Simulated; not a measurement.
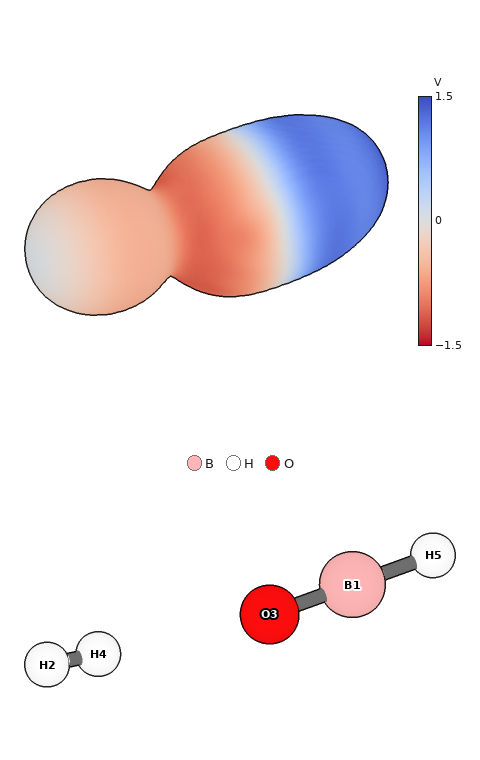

BHO···H$_{2}$. The electrostatic potential painted on the density surface at 0.002 e/bohr³, seen at a tilt; the colour scale runs from red (negative) to blue (positive). The bare structure is drawn below in the same view.

Computed with UKS PBE-D4/6-31G* in the program.

Input

```
crystal:
  periodic: [false, false, false]
  atoms:
    - { symbol: B, position_ang: [-0.039364, 0.21202, -0.894987] }
    - { symbol: H, position_ang: [0.203174, -0.036421, 1.541095] }
    - { symbol: O, position_ang: [-0.498904, -0.90757, -1.020348] }
    - { symbol: H, position_ang: [-0.067827, -0.575016, 1.193818] }
    - { symbol: H, position_ang: [0.402921, 1.306987, -0.819579] }
magnetization:
  spin_polarized: true
basis:
  gaussian: { orbitals: "6-31G*" }
hamiltonian:
  xc: pbe
  dispersion: d4
relax:
  f_tol: 0.03
  max_steps: 50
output:
  orbitals: {}
```

Run with:

```sh
dft run input.yaml --threads 1 --pin off --max-ram 2048MiB --backend cpu --events-out ev --progress --plain --runs-dir out
```

The fields are those of the relaxed geometry.

> Which sites attract a positive test charge, and which a negative one?

A positive charge is drawn to the negative regions and a negative charge to the positive ones. The most negative region (about −1.1 V, or −25 kcal/mol for a unit charge) lies over O3, the most positive (about +1.4 V, or +32 kcal/mol for a unit charge) over H5. O3 is a likely acceptor of a hydrogen bond.

Cost: the PBE-D4/6-31G* relaxation behind this (5 atoms in its input) took 58 s on one thread (processor not recorded). The program was a development build.
